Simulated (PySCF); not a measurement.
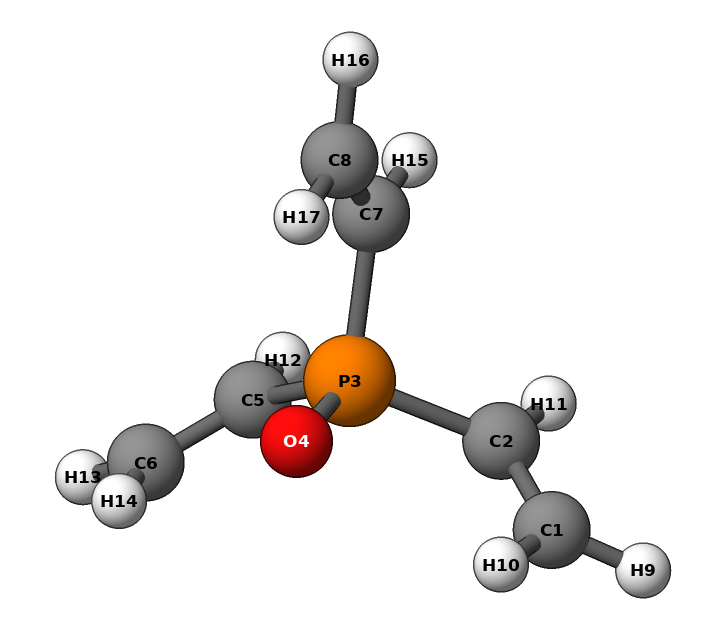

The computed structure is the end point of a PBE0-D3(BJ)/def2-SVP optimisation. No frequency run is at hand to confirm it as a minimum. Properties computed with GIAO ωB97X-D/pcSseg-1 NMR shielding, non-relativistic, gas phase (PySCF 2.14.0). Principal shieldings σ11 ≤ σ22 ≤ σ33, span Ω = σ33 − σ11, skew κ = 3(σiso − σ22)/Ω.

Give the shielding tensors of the O atoms.

| atom | σ11 | σ22 | σ33 | σiso | Ω | κ |
| --- | --- | --- | --- | --- | --- | --- |
| O4 | 184.3 | 339.2 | 340.0 | 287.8 | 155.7 | −0.99 |

Shieldings and span in ppm.

The wB97X-D/pcSseg-1 NMR shielding run behind this (17 atoms in its input) needed 30 s of wall time on one thread of Arm Neoverse V2, with a peak memory of 1.2 GiB. The host was shared, so the time is rough.
